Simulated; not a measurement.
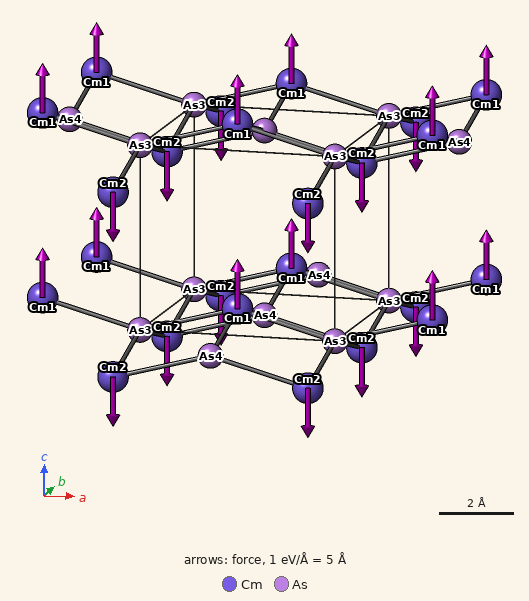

Starting geometry of solid CmAs (built on the PbO type) (coarse preliminary run) with the computed forces as purple arrows. A ball-and-stick model of the cell of the calculation, seen slightly off an axis.

Case: volume 38.911 Å^3/atom.

Computed with an electronic-structure code, DFT PBE+U, scalar-relativistic, plane waves, PAW.

Input file:
```yaml
crystal:
  lattice:
    - [5.502921115, 0.0, 0.0]
    - [0.0, 5.502921115, 0.0]
    - [0.0, 0.0, 5.139777795]
  atoms:
    - { symbol: Cm, position: [0.5, 0.0, 0.1446793688], spin: 7.5 }
    - { symbol: Cm, position: [0.0, 0.5, 0.8553206312], spin: 7.5 }
    - { symbol: As, position: [0.0, 0.0, 0.0] }
    - { symbol: As, position: [0.5, 0.5, 0.0] }
basis:
  ecutwfc: 420
  ecutrho_ratio: 4
kpoints:
  mp_grid: { grid: [4, 4, 4] }
hamiltonian:
  xc: pbe
  hubbard:
    sites:
      - { species: Cm, l: f, u_eff: 4.0, starting_ns: start.occupation_matrices }
    ns_hold: { iters: 6 }
scf:
  occupations: { method: gaussian, width: 0.05 }
  lower_state_search: "off"
output:
  forces: true
  stress: true
  eigenvalues: true
  populations: true
magnetization:
  spin_polarized: true
relax:
  f_tol: 0.04
  max_steps: 40
  cell: { stress_tol: 0.4, fix: [volume] }
```

Run as
```bash
dft run input.yaml --threads 2 --pin off --max-ram 3072MiB --backend cpu --events-out ev --progress --plain --runs-dir out
```

Is this structure relaxed? If not, where do the atoms go?

It isn't relaxed: the largest force vector, on Cm atoms, is 0.28 eV/Å. The atoms end up moving mostly along the starting forces (cosine between the two patterns 1.00). The largest moves relative to the cell, 0.087 Å, are those of Cm1 and Cm2. Cm2 goes along −c. As stays in place. The drawn cell changes at constant volume: a = b 5.503 → 5.592 Å (+1.6 %), c 5.140 → 4.978 Å (−3.2 %). Near-neighbour distances that change, for instance: Cm1–As3 2.850 → 2.910 Å. The space group stays P4/nmm (No. 129). The energy falls by 15.0 meV per atom in 2 accepted moves (3 points after the start). The largest force component goes from 0.28 to 0.027 eV/Å. Pressure: −0.24 GPa at the start and −2.74 GPa at the end. The SCF was repeated once at an unchanged geometry on a basis and grid sized afresh for the cell, which shifted the energy by less than 0.05 meV per atom at most. The run may lie on a higher electronic state than the lowest, so the end point isn't shown to be the ground-state structure.

Run time: a run of the PBE+U fixed-volume relaxation behind this (4 atoms in its input) needed 61 s on 2 threads of Arm Neoverse V1, with a peak memory of 0.65 GiB. The host was shared, so the time is rough. The program was a development build.
